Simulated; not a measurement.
# 5-layer 1T-BiSBr (AA) in a perpendicular field

What dipole does a perpendicular field induce in the 5-layer 1T-BiSBr (AA), and does the gap follow? A positive field points along +c.

Method: plane-wave DFT, PBE-D3(BJ), built-in PAW.

## (1) Set-up

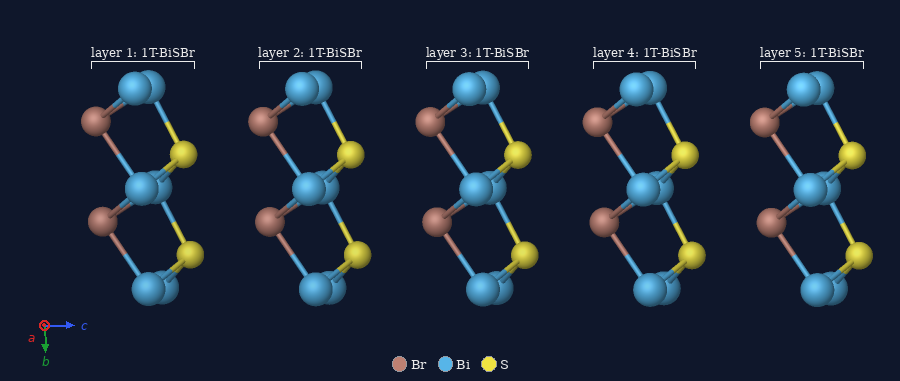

Start, viewed from the side, with the c axis across the page; bromine pink, bismuth blue, sulfur yellow. 1×2×1 cells are drawn. Some periodic images of atoms are drawn too.

The cell holds 15 atoms: 5 Br, 5 Bi and 5 S. Cell: a = 4.156 Å, b = 4.156 Å, c = 84.800 Å, α = 90.0°, β = 90.0°, γ = 120.0°. Regions: layer 1: 1T-BiSBr, 3 atoms (1 Br, 1 Bi and 1 S); layer 2: 1T-BiSBr, 3 atoms (1 Br, 1 Bi and 1 S); layer 3: 1T-BiSBr, 3 atoms (1 Br, 1 Bi and 1 S); layer 4: 1T-BiSBr, 3 atoms (1 Br, 1 Bi and 1 S); layer 5: 1T-BiSBr, 3 atoms (1 Br, 1 Bi and 1 S). Vacuum lies along c.

## (2) Relaxation

The starting cell is a guess, so the in-plane lattice and the atoms are relaxed first, with the slab cut off from its images along the normal.

input.yaml reads:

```yaml
crystal:
  lattice:
    - [4.15625, 0.0, 0.0]
    - [-2.078125, 3.5994180845, 0.0]
    - [0.0, 0.0, 84.8003716376]
  atoms:
    - { symbol: Br, position: [0.6666666667, 0.3333333333, 0.3413900133] }
    - { symbol: Bi, position: [0.0, 0.0, 0.3607792799] }
    - { symbol: S, position: [0.3333333333, 0.6666666667, 0.3755888531] }
    - { symbol: Br, position: [0.6666666667, 0.3333333333, 0.4121452967] }
    - { symbol: Bi, position: [0.0, 0.0, 0.4315345633] }
    - { symbol: S, position: [0.3333333333, 0.6666666667, 0.4463441365] }
    - { symbol: Br, position: [0.6666666667, 0.3333333333, 0.4829005801] }
    - { symbol: Bi, position: [0.0, 0.0, 0.5022898467] }
    - { symbol: S, position: [0.3333333333, 0.6666666667, 0.5170994199] }
    - { symbol: Br, position: [0.6666666667, 0.3333333333, 0.5536558635] }
    - { symbol: Bi, position: [0.0, 0.0, 0.5730451301] }
    - { symbol: S, position: [0.3333333333, 0.6666666667, 0.5878547033] }
    - { symbol: Br, position: [0.6666666667, 0.3333333333, 0.6244111469] }
    - { symbol: Bi, position: [0.0, 0.0, 0.6438004135] }
    - { symbol: S, position: [0.3333333333, 0.6666666667, 0.6586099867] }
  periodic: [true, true, false]
kpoints:
  mp_grid: { grid: [12, 12, 1] }
hamiltonian:
  xc: pbe
  dispersion: d3bj
scf:
  occupations: { method: fermi_dirac, width: 0.05 }
  convergence: { dr2_threshold: 1.0e-09 }
relax:
  f_tol: 0.004
  max_steps: 90
  cell: {}
output:
  write_potential: true
  write_density: true
  volumetric_format: npy
```

Run with:

```
$ dft run input.yaml --threads 4 --pin off --max-ram 12288MiB --backend cpu --events-out ev --progress --plain --runs-dir out
```

Numbers of over 12 decimals in the logs are rounded to 6 here.

Output:

```text
Warning: relax.cell: scf.convergence.dr2_threshold = 1e-9 eV is looser than the 1.10161484288e-10 eV advised for a relaxation that steers and ends on the stress (1e-10 eV for each atom of the cell: 15, times the square of relax.cell.stress_2d_tol = 0.05 N/m over 36.9 Å (the atoms' height at the walk's start and 5 Å past either face), 1.355e-2 GPa, over a crystal's default 0.05). What an SCF threshold leaves in a stress goes as its square root, and in the free energy as the threshold itself, and one threshold admits the most on a small cell: [figures from the program's tests cut] Set scf.convergence.dr2_threshold to 1.10161484288e-10 eV or tighter. [rest of the remark cut]
Engine: dft, x86_64-unknown-linux-gnu
Pseudopotentials: kind: paw
Pseudopotential: Br, paw, valence charge 7, recommended cutoff 420 eV (normal), Br.paw
Pseudopotential: Bi, paw, valence charge 15, recommended cutoff 420 eV (normal), Bi.paw
Pseudopotential: S, paw, valence charge 6, recommended cutoff 420 eV (normal), S.paw
Functional definition: PBE
  parameter kappa = 0.804
  parameter beta = 0.066725
  exchange = pbe_x(kappa = kappa, mu = beta*pi^2/3)
  correlation = pbe_c(beta = beta)
Crystal: 15 atoms, lattice volume = 1268.620 Å³
Basis set: ecut = 420 eV, 24445 PW (Γ), exchange–correlation on 60×60×1152 points (8 copies of the dense FFT grid, shifted against one another)
Bands: 85, of which v1, the nominal top of the filled ones, is band 70 counted from 1 (69 counted from 0)
Symmetry: 6 space group operations
Space group: P3m1 (ITA 156), of the structure as read, at distance tolerance 1.1e-4 Å
k-points: 19 of 144 (time reversal used)
Non-local potential: Br, projectors of the file, l = 0: 2, l = 1: 2, l = 2: 2
Non-local potential: Bi, projectors of the file, l = 0: 2, l = 1: 2, l = 2: 2, l = 3: 2
Non-local potential: S, projectors of the file, l = 0: 2, l = 1: 2, l = 2: 2
PAW form: soft (Blöchl's): semilocal exchange-correlation on the pseudo side does not see the compensation charge
PAW one-centre angular grid: Br, 110 points (default); XC on 64 Gauss nodes
PAW one-centre angular grid: Bi, 590 points (default); XC on 64 Gauss nodes
PAW one-centre angular grid: S, 110 points (default); XC on 64 Gauss nodes
Initial density: superposition of atomic densities (neutral atoms: chi_scale 0, normalization atom), corrected by the library's trained network
Initial wavefunctions: pseudopotential atomic-orbital guess
Functional: x = pbe(κ = 0.804, μ = 0.219515), c = pbe(β = 0.066725)
SCF iter   1: F=—  HF=-80420.132863 eV  |F-HF|=—  |Δ(HF+E_count)|=         —  Δρ=8.17e-4  dr2=1.88e-1  ethr=1.77e-3  ⟨swp⟩=17.2  Hψ=11215  notcnv=0  defer=11
preconditioner: auto → Resta (q_TF=auto, 1.890 Å⁻¹)  ε∞=2.2  [insulator: Δε(μ)=1.188 eV  Ē_g=9.173 eV  σ=0.050 eV  W_gap=1.00  n_scr=164 (ndim 8)  ℏωp=9.9 eV  f_vac=0.643  D(μ)=0.00/eV (n_scr^D=0)  ε∞_Penn≈2.2  vacuum switching on, ρ_ref=6.1e-3 e/Å³]
SCF iter   2: F=—  HF=-80420.216449 eV  |F-HF|=—  |Δ(HF+E_count)|=   8.36e-2  Δρ=2.74e-3  dr2=1.21e1  ethr=1.34e-4  ⟨swp⟩=4.2  Hψ=3125  notcnv=0  defer=141
preconditioner: auto → LDOS  [metal: Δε(μ)=0.035 eV  Ē_g=8.900 eV  σ=0.050 eV  W_gap=0.17  n_scr=164 (ndim 8)  ℏωp=9.8 eV  f_vac=0.643  D(μ)=4.66/eV (n_scr^D=22)  β→1.0]
SCF iter   3: F=—  HF=-80420.133262 eV  |F-HF|=—  |Δ(HF+E_count)|=   8.32e-2  Δρ=7.33e-4  dr2=1.03e-1  ethr=1.34e-4  ⟨swp⟩=3.1  Hψ=2545  notcnv=0  defer=105
SCF iter   4: F=—  HF=-80420.127811 eV  |F-HF|=—  |Δ(HF+E_count)|=   5.45e-3  Δρ=4.83e-4  dr2=1.27e-1  ethr=7.38e-5  ⟨swp⟩=2.2  Hψ=2352  notcnv=0  defer=134
SCF iter   5: F=—  HF=-80420.124215 eV  |F-HF|=—  |Δ(HF+E_count)|=   3.60e-3  Δρ=3.49e-4  dr2=9.59e-2  ethr=7.38e-5  ⟨swp⟩=2.1  Hψ=1775  notcnv=0  defer=134
SCF iter   6: F=—  HF=-80420.120172 eV  |F-HF|=—  |Δ(HF+E_count)|=   4.04e-3  Δρ=2.06e-4  dr2=7.32e-2  ethr=6.85e-5  ⟨swp⟩=1.5  Hψ=1728  notcnv=0  defer=132
SCF iter   7: F=—  HF=-80420.115257 eV  |F-HF|=—  |Δ(HF+E_count)|=   4.92e-3  Δρ=1.55e-4  dr2=5.39e-2  ethr=5.23e-5  ⟨swp⟩=1.4  Hψ=1765  notcnv=0  defer=137
SCF iter   8: F=—  HF=-80420.109410 eV  |F-HF|=—  |Δ(HF+E_count)|=   5.85e-3  Δρ=1.08e-4  dr2=1.08e-2  ethr=3.85e-5  ⟨swp⟩=1.8  Hψ=1928  notcnv=0  defer=123
SCF iter   9: F=—  HF=-80420.110810 eV  |F-HF|=—  |Δ(HF+E_count)|=   1.40e-3  Δρ=2.03e-4  dr2=6.67e-2  ethr=7.71e-6  ⟨swp⟩=2.6  Hψ=2282  notcnv=0  defer=120  recentre
SCF iter  10: F=—  HF=-80420.110295 eV  |F-HF|=—  |Δ(HF+E_count)|=   5.15e-4  Δρ=1.04e-4  dr2=1.90e-2  ethr=7.71e-6  ⟨swp⟩=2.2  Hψ=2084  notcnv=0  defer=116
SCF iter  11: F=—  HF=-80420.108775 eV  |F-HF|=—  |Δ(HF+E_count)|=   1.52e-3  Δρ=4.30e-5  dr2=1.29e-4  ethr=7.71e-6  ⟨swp⟩=1.8  Hψ=1683  notcnv=0  defer=112
SCF iter  12: F=—  HF=-80420.108915 eV  |F-HF|=—  |Δ(HF+E_count)|=   1.40e-4  Δρ=3.68e-5  dr2=1.97e-3  ethr=9.22e-8  ⟨swp⟩=3.0  Hψ=2728  notcnv=0  defer=117
SCF iter  13: F=—  HF=-80420.108830 eV  |F-HF|=—  |Δ(HF+E_count)|=   8.51e-5  Δρ=1.67e-5  dr2=2.81e-4  ethr=9.22e-8  ⟨swp⟩=2.1  Hψ=1677  notcnv=0  defer=117
SCF iter  14: F=—  HF=-80420.108808 eV  |F-HF|=—  |Δ(HF+E_count)|=   2.20e-5  Δρ=9.51e-6  dr2=1.03e-5  ethr=9.22e-8  ⟨swp⟩=1.9  Hψ=1628  notcnv=0  defer=117
SCF iter  15: F=—  HF=-80420.108254 eV  |F-HF|=—  |Δ(HF+E_count)|=   5.55e-4  Δρ=4.55e-6  dr2=6.20e-7  ethr=7.38e-9  ⟨swp⟩=2.8  Hψ=2154  notcnv=0  defer=117
SCF iter  16: F=—  HF=-80420.108254 eV  |F-HF|=—  |Δ(HF+E_count)|=   3.36e-8  Δρ=3.06e-6  dr2=3.68e-7  ethr=4.43e-10  ⟨swp⟩=2.9  Hψ=2811  notcnv=0  defer=117
SCF iter  17: F=—  HF=-80420.108254 eV  |F-HF|=—  |Δ(HF+E_count)|=   4.66e-8  Δρ=1.58e-6  dr2=7.58e-8  ethr=2.63e-10  ⟨swp⟩=2.3  Hψ=2127  notcnv=0  defer=117
SCF iter  18: F=—  HF=-80420.108254 eV  |F-HF|=—  |Δ(HF+E_count)|=   4.09e-8  Δρ=1.08e-6  dr2=1.53e-7  ethr=5.41e-11  ⟨swp⟩=2.8  Hψ=2506  notcnv=0  defer=117
SCF iter  19: F=—  HF=-80420.108254 eV  |F-HF|=—  |Δ(HF+E_count)|=   2.30e-9  Δρ=7.30e-7  dr2=9.39e-9  ethr=5.41e-11  ⟨swp⟩=2.6  Hψ=2149  notcnv=0  defer=117
SCF iter  20: F=-80420.108254 eV  HF=-80420.108254 eV  |F-HF|=4.90e-9  |Δ(HF+E_count)|=   1.43e-8  Δρ=3.13e-7  dr2=9.12e-10  ethr=1.00e-12  ⟨swp⟩=10.3  Hψ=14401  notcnv=0
SCF 1 converged in 20 iterations: F = -80420.108254 eV  dr2 = 9.12e-10
  greatest PAW one-centre occupation: 0.990 electrons in one spin orbital (limit 2), on the Bi atom at site 13 (counted from 0), in its partial waves of l = 2
[...]
relax step   6: F+E_penalty+E_count = -80421.31110408 eV  Δ(F+E_penalty+E_count) = -2.866e-3 eV  max|allowed force component| = 9.173e-3 eV/Å  Δτ_max = 0.1025 Å  P = +0.171 N/m  Ω = 1205.665 Å³  energy of the carried Pulay correction = +2.952e-3 eV  fix = [c, alpha, beta]  reactions: c +0.000 N/m  (13 SCF iters, accepted)
[...]
relax step   7: F+E_penalty+E_count = -80421.31120537 eV  Δ(F+E_penalty+E_count) = -1.013e-4 eV  max|allowed force component| = 1.246e-3 eV/Å  Δτ_max = 0.0178 Å  P = +0.017 N/m  Ω = 1206.348 Å³  energy of the carried Pulay correction = +2.919e-3 eV  fix = [c, alpha, beta]  reactions: c +0.000 N/m  (10 SCF iters, accepted)
Initial wavefunctions: pseudopotential atomic-orbital guess (no wavefunctions were taken with the density)
iter 1 solved again at ethr=7.06e-7 eV; its pass at ethr=3.10e-3 eV (dr2=9.89e-4 eV) is discarded
SCF iter   1: F=—  HF=-80421.307945 eV  |F-HF|=—  |Δ(HF+E_count)|=         —  Δρ=3.13e-5  dr2=2.14e-6  ethr=7.06e-7  ⟨swp⟩=6.1  Hψ=17867  notcnv=0
eigensolver tolerance schedule: the retry pair's looser diagonalisation over-reported the residual by 460.02 of it (diagonalisation noise at 0.12 of the residual, at the tolerance the schedule requests for it); recorded, not acted on — ethr = c·dr2/N_el stays at c = 1.0e-1
preconditioner: auto → Resta (q_TF=auto, 1.905 Å⁻¹)  ε∞=2.3  [insulator: Δε(μ)=1.575 eV  Ē_g=8.738 eV  σ=0.050 eV  W_gap=1.00  n_scr=152 (ndim 8)  ℏωp=10.1 eV  f_vac=0.627  D(μ)=0.00/eV (n_scr^D=0)  ε∞_Penn≈2.3  vacuum switching on, ρ_ref=5.5e-3 e/Å³]
SCF iter   2: F=—  HF=-80421.308338 eV  |F-HF|=—  |Δ(HF+E_count)|=   3.93e-4  Δρ=1.51e-5  dr2=4.46e-7  ethr=1.53e-9  ⟨swp⟩=4.2  Hψ=4778  notcnv=0
SCF iter   3: F=—  HF=-80421.308339 eV  |F-HF|=—  |Δ(HF+E_count)|=   8.10e-7  Δρ=3.08e-6  dr2=3.28e-7  ethr=3.18e-10  ⟨swp⟩=3.2  Hψ=3612  notcnv=0
SCF iter   4: F=—  HF=-80421.308339 eV  |F-HF|=—  |Δ(HF+E_count)|=   2.07e-9  Δρ=1.74e-6  dr2=1.10e-7  ethr=2.34e-10  ⟨swp⟩=2.2  Hψ=1988  notcnv=0
SCF iter   5: F=—  HF=-80421.308339 eV  |F-HF|=—  |Δ(HF+E_count)|=  9.46e-10  Δρ=6.07e-7  dr2=1.06e-8  ethr=7.86e-11  ⟨swp⟩=1.4  Hψ=1837  notcnv=0
SCF iter   6: F=-80421.308339 eV  HF=-80421.308339 eV  |F-HF|=3.78e-10  |Δ(HF+E_count)|=  2.47e-10  Δρ=1.76e-7  dr2=4.63e-10  ethr=1.00e-12  ⟨swp⟩=13.3  Hψ=15576  notcnv=0
SCF 8 converged in 6 iterations: F = -80421.308339 eV  dr2 = 4.63e-10
relax step   8: F+E_penalty+E_count = -80421.30833905 eV  Δ(F+E_penalty+E_count) = +2.866e-3 eV  max|allowed force component| = 1.402e-3 eV/Å  Δτ_max = 0.0000 Å  P = +0.016 N/m  Ω = 1206.348 Å³  fix = [c, alpha, beta]  reactions: c +0.000 N/m  stress off target by 1.61e-2 N/m on what of the cell is left free  SCF on the basis re-selected at this cell (its energy is not comparable with the rows above)  (6 SCF iters)
basis re-selected at this cell: Δ(F+E_penalty+E_count) = +2.866e-3 eV, ΔP = -0.000 N/m vs the last step (what re-selecting the basis moved, of the pressure what is left beyond the Pulay correction that the steps carried, after the strain that the cell walked since its last selection, with what the two solves' SCF thresholds leave and, on support functions, any second-order correction that the steps lacked; it is no m [...]
WARN: The output density's exchange-correlation potential varies sharply where the density is thin. Do not read a vacuum level from v_tot or v_xc, or from such a field of the output density. On a cell that repeats whose density bears no net charge and no dipole along the vacuum's axis use v_es (v_loc + v_h of the components); under efield.dipole_correction with no amplitude use v_es + v_field, which holds any externa [...]
SCF converged after 6 iterations
Free energy (F): -80421.308339 eV
Harris-Foulkes:  -80421.308339 eV  (|F-HF|=3.78e-10)
Internal energy: -80421.308339 eV  (E = F + TS)
E sigma→0 (E₀):  -80421.308339 eV
Entropy (-TS):   -0.000000 eV (-0.000 meV/atom)
Fermi energy:    -5.544987 eV
--- Per-component energies (eV) ---
  E_band       = -2502.346502
  E_kinetic    = 2697.880810
  E_local      = -1375435.746476  (includes V_loc(G=0)·N_el)
  E_nonlocal   = 3307.257685
  E_hartree    = 685056.928224
  E_xc         = -2564.868736
  E_vxc        = -1675.041626  (∫ρ·V_xc dr)
  E_paw        = -67547.155560  (= ΣΔE_a)
  E_vpaw       = -1510.553269  (= ΣTr[D̂ρ^β])
  E_aug_tail   = -0.002074  (compensation charges beyond the density's cutoff)
  E_ewald      = 674068.796775
  E_disp       = -4.398987  (pairwise vdW)
  E_smearing   = -0.000000  (= −TS)
  E_closure    = 0.000000  (closes the sum)
  Σ components = -80421.308339   (vs F -80421.308339, Δ=0.00e0)
--- Forces (eV/Å), atoms counted from 1 ---
  atom   1  Br    -0.00000000     0.00000000    -0.00097904
  atom   2  Bi    -0.00000000     0.00000000     0.00074168
  atom   3  S      0.00000000    -0.00000000     0.00016895
  atom   4  Br    -0.00000000     0.00000000    -0.00060987
  atom   5  Bi    -0.00000000     0.00000000    -0.00082594
  atom   6  S      0.00000000    -0.00000000     0.00123773
  atom   7  Br    -0.00000000     0.00000000    -0.00070472
  atom   8  Bi    -0.00000000     0.00000000    -0.00058654
  atom   9  S      0.00000000    -0.00000000     0.00140185
  atom  10  Br    -0.00000000     0.00000000    -0.00057244
  atom  11  Bi    -0.00000000     0.00000000    -0.00075394
  atom  12  S      0.00000000    -0.00000000     0.00132518
  atom  13  Br    -0.00000000     0.00000000    -0.00010589
  atom  14  Bi    -0.00000000     0.00000000     0.00107376
  atom  15  S      0.00000000    -0.00000000    -0.00081173
  max |Σ_I F_I| component: 9.51e-7 eV/Å
--- 2D stress c σ (N/m, compression-positive) ---
        0.016119       0.000000       0.000000
        0.000000       0.016119       0.000000
        0.000000       0.000000       0.000000
  P = ½ c Tr σ = 0.0161 N/m
--- Band table (eV; the first three rows and the last of 19) ---
  k-point 0: bands = [... 66 lower, -6.9286, -6.7726, -6.6294, -6.4952, -4.8307, -4.7491, -4.6955, -4.6459, ... 11 higher]
  k-point 1: bands = [... 66 lower, -6.7484, -6.6194, -6.5142, -6.4055, -4.6345, -4.5506, -4.4833, -4.4176, ... 11 higher]
  k-point 2: bands = [... 66 lower, -6.6873, -6.6044, -6.5213, -6.4162, -4.3554, -4.2372, -4.1367, -4.0379, ... 11 higher]
  k-point 18: bands = [... 66 lower, -7.1292, -6.9439, -6.7680, -6.6066, -3.3685, -3.1532, -2.9954, -2.8955, ... 11 higher]
  the weakly bound empty levels are not read free of the cell's end (no_gap_told)
--- Relaxed structure (7 steps of the walk, 7 accepted, 1 SCFs on fresh bases) ---
  F+E_penalty+E_count = -80421.30833905 eV   max|allowed force component| = 1.402e-3 eV/Å   (the final SCF, on the basis selected at the relaxed cell)
  cell:  # Å, volume = 1206.3485 Å³
    - [4.052959, 0.0, 0]
    - [-2.026479, 3.509965, 0]
    - [0, 0, 84.8003716376]
  atoms:
    - { symbol: Br, position: [0.666667, 0.333333, 0.333072] }
    - { symbol: Bi, position: [-1.184840770377225e-17, 0, 0.356249] }
    - { symbol: S, position: [0.333333, 0.666667, 0.372899] }
    - { symbol: Br, position: [0.666667, 0.333333, 0.406559] }
    - { symbol: Bi, position: [-4.9049530235131074e-18, 0, 0.429659] }
    - { symbol: S, position: [0.333333, 0.666667, 0.446281] }
    - { symbol: Br, position: [0.666667, 0.333333, 0.479827] }
    - { symbol: Bi, position: [1.6560611355026448e-18, 0, 0.502923] }
    - { symbol: S, position: [0.333333, 0.666667, 0.519544] }
    - { symbol: Br, position: [0.666667, 0.333333, 0.553093] }
    - { symbol: Bi, position: [8.22741904945518e-18, 0, 0.576191] }
    - { symbol: S, position: [0.333333, 0.666667, 0.592814] }
    - { symbol: Br, position: [0.666667, 0.333333, 0.626475] }
    - { symbol: Bi, position: [1.5146217871554695e-17, 0, 0.649591] }
    - { symbol: S, position: [0.333333, 0.666667, 0.666271] }
```

Wall time 8.8 min (4 threads of AMD EPYC 7R13 (Zen 3), shared host); peak memory 3.3 GiB.

The steps of the relaxation:

| step | energy less that of the first step (eV) | largest force component (eV/Å) | volume (Å³) |
| --- | --- | --- | --- |
| 1 | 0.0000 | 1.4294 | 1268.62 |
| 2 | -1.0421 | 0.0957 | 1276.54 |
| 3 | -1.1778 | 0.1076 | 1224.34 |
| 4 | -1.1948 | 0.0412 | 1208.61 |
| 5 | -1.2000 | 0.0211 | 1205.54 |
| 6 | -1.2028 | 0.0092 | 1205.66 |
| 7 | -1.2030 | 0.0012 | 1206.35 |
| 8* | -1.2001 | 0.0014 | 1206.35 |

Relaxation steps marked * repeat the geometry before them on a plane-wave basis chosen anew for their cell, so energy and pressure can jump there.

Forces are held to the 6 operations that the run works with; a distortion that breaks them can't arise in this run.

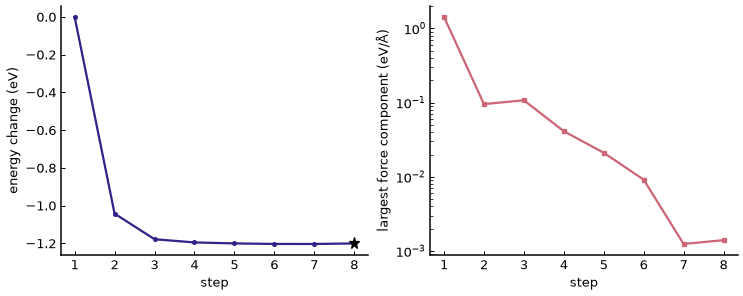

Energy and largest force along the relaxation. Stars mark steps on a basis chosen anew.

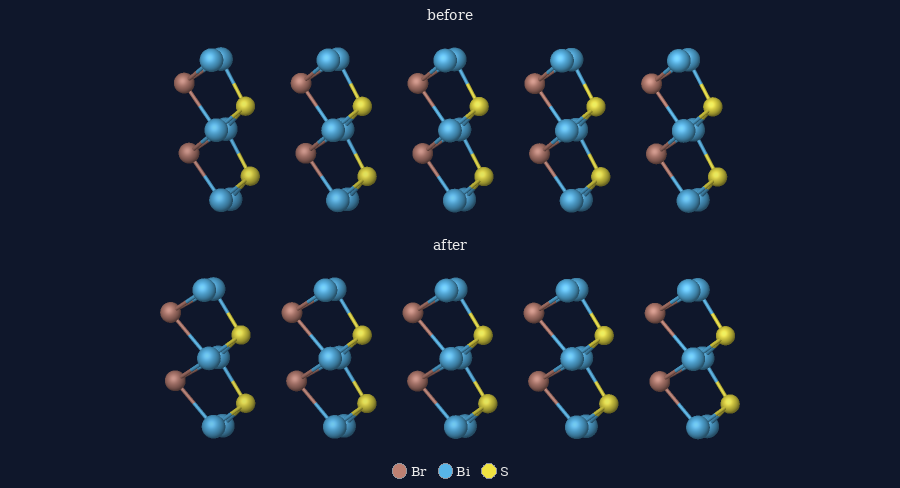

Before and after, at one scale.

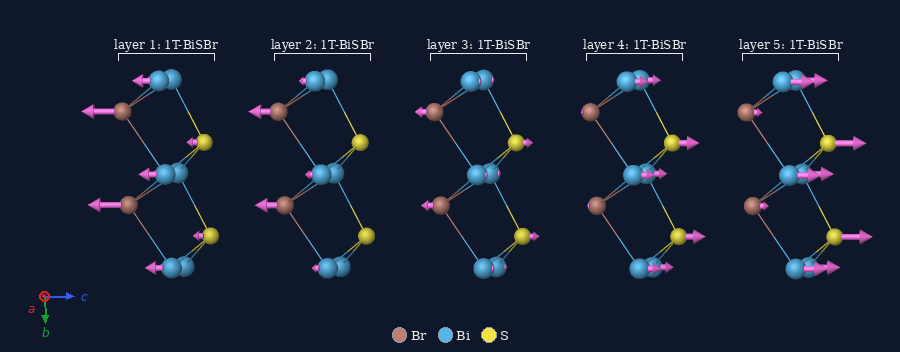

Displacements in the relaxation, exaggerated, measured against the changing cell; the longest in the cell stands for 0.71 Å. 1×2×1 cells are drawn. Some periodic images of atoms are drawn too.

| cell as run | before | after | change |
| --- | --- | --- | --- |
| a (Å) | 4.156 | 4.053 | -2.5 % |
| b (Å) | 4.156 | 4.053 | -2.5 % |

The atoms that moved most (Å, along periodic axes as changes of fractional coordinates times the final cell, across vacuum about the mean position):

| atom | dx | dy | dz | length |
| --- | --- | --- | --- | --- |
| Br1 | 0.000 | 0.000 | -0.705 | 0.705 |
| S15 | 0.000 | 0.000 | 0.650 | 0.650 |
| Bi14 | 0.000 | 0.000 | 0.491 | 0.491 |
| Br4 | 0.000 | 0.000 | -0.474 | 0.474 |
| S12 | 0.000 | 0.000 | 0.421 | 0.421 |
| Bi2 | 0.000 | 0.000 | -0.384 | 0.384 |
| Bi11 | 0.000 | 0.000 | 0.267 | 0.267 |
| Br7 | 0.000 | 0.000 | -0.261 | 0.261 |

The lattice constant a goes from 4.156 to 4.053 Å.

(Continued in part 2 of 3.)

[Logs are printed without paths, hosts, clocks, repeated set-up lines and the standing remarks that a program may print on its own settings, such as how far it seeks lower states.]

[Hosts, paths, dates, database ids (printed as entryN), source tags and the programs' standing remarks are cut or masked in the printed files.]

[Maps of the electrostatic potential energy from the program leave out the sawtooth potential of an applied field or a dipole correction, so their vacuum need not be flat; planar profiles and work functions include it.]
